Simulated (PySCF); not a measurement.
## Run report: Dy⁴⁸⁺, atomic calculation

Dy⁴⁸⁺, configuration 1s2 2s2 2p6 3s2 3p6, multiplicity 1. Computed at this level: unrestricted LDA, even-tempered 17s12p4d4f, spin-free X2C-1e, Gaussian nucleus (PySCF).

Summary:

```tsv
quantity	value
outcome	converged
total energy	−10008.2383 hartree
SCF iterations	4
hardware	1 CPU thread, shared host
CPU time	0.59 s (integrals apart)
```

Input:
```python
from pyscf import gto, scf, dft, mp, cc
mol = gto.M(atom="Dy 0 0 0", charge=48, spin=0, symmetry="D2h",
            basis=gto.etbs([(0, 17, 11, 2.5), (1, 12, 14, 2.5), (2, 4, 60, 2.7), (3, 4, 90, 2.7)]),
            nucmod="G")
mf = dft.UKS(mol, xc="LDA,VWN").sfx2c1e()
mf.irrep_nelec = {'Ag': (3, 3), 'B1u': (2, 2), 'B2u': (2, 2), 'B3u': (2, 2)}
mf.kernel()
```

The script is an equivalent of what the driver set up; the driver started from orbitals of its own, so the log can be shorter than this script's would be, and it computed the properties (radii, ⟨L²⟩, response) afterwards. It held the occupations shell by shell, which the script's counts by irreducible representation don't always enforce.

The program's output (extracts):
```
damping factor = 0
level_shift factor = 0
DIIS = <class 'pyscf.scf.diis.CDIIS'>
diis_start_cycle = 1
diis_space = 10
diis_damp = 0
SCF conv_tol = 1e-09
SCF conv_tol_grad = None
number electrons alpha = 9  beta = 9
XC functionals = LDA,VWN
    P. A. M. Dirac.,  Math. Proc. Cambridge Philos. Soc. 26, 376 (1930)
    F. Bloch.,  Z. Phys. 57, 545 (1929)
    S. H. Vosko, L. Wilk, and M. Nusair.,  Can. J. Phys. 58, 1200 (1980)
cycle= 1 E= -10008.238291133  delta_E= -0.0222  |g|= 0.0697  |ddm|= 0.0382
cycle= 2 E= -10008.2382966182  delta_E= -5.49e-06  |g|= 0.00389  |ddm|= 0.000526
cycle= 3 E= -10008.238296652  delta_E= -3.38e-08  |g|= 0.000113  |ddm|= 4.83e-05
cycle= 4 E= -10008.238296652  delta_E= -5.46e-11  |g|= 1.38e-06  |ddm|= 2.6e-06
converged SCF energy = -10008.238296652  <S^2> = -5.3290705e-15  2S+1 = 1
```

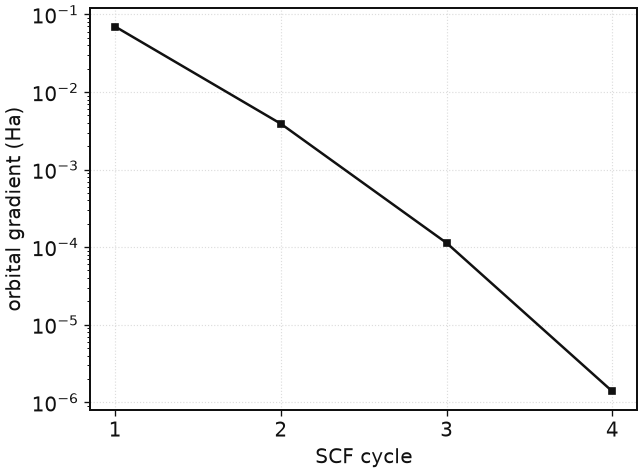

**Figure 1.** Convergence: orbital gradient against the SCF cycle. The residual falls at every step. It goes from 0.070 to 1.4×10⁻⁶ in 4 steps.

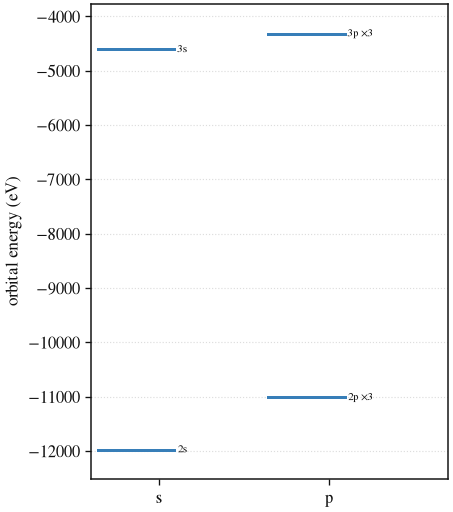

**Figure 2.** Orbital energies of the mean field, from the top down to −11.97 keV, by angular momentum; ×n counts the orbitals under one label. The highest filled orbital is 3p at −4316 eV, the lowest empty one d at −3725 eV.
